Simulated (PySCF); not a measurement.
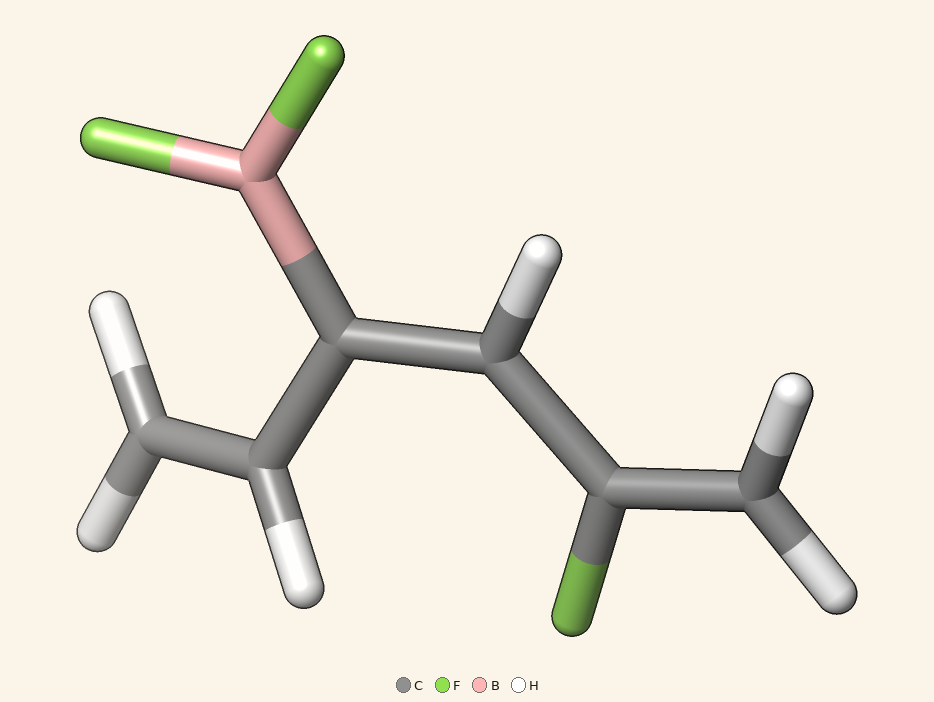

The geometry was computed by an optimisation with GFN2-xTB. No frequency run is at hand to confirm it as a minimum. Method: PBE0/def2-SVPD, gas phase (PySCF 2.14.0). Excitations: vertical, linear response.

What does the calculation give?

The species is C6H6BF3 (`C=C/C(=C\C(=C)F)B(F)F`).
- dipole moment: 1.80 D
- HOMO energy (Kohn–Sham orbital): −6.93 eV
- LUMO energy (Kohn–Sham orbital): −2.41 eV
- HOMO–LUMO gap: 4.52 eV
- mean static polarisability: 100.5 bohr³
- lowest vertical singlet excitation: 4.27 eV
- its oscillator strength: 0.537

The geometry is semi-empirical. Around B such bond lengths and angles can be off by a tenth of an ångström or more and by several degrees, and values that hang on the shape move with them.

Time and hardware: the TDDFT PBE0/def2-SVPD run behind this (16 atoms in its input) took 3.1 min of wall time on one thread of AMD EPYC 7571, with a peak memory of 1 GiB. The host was shared with other jobs.
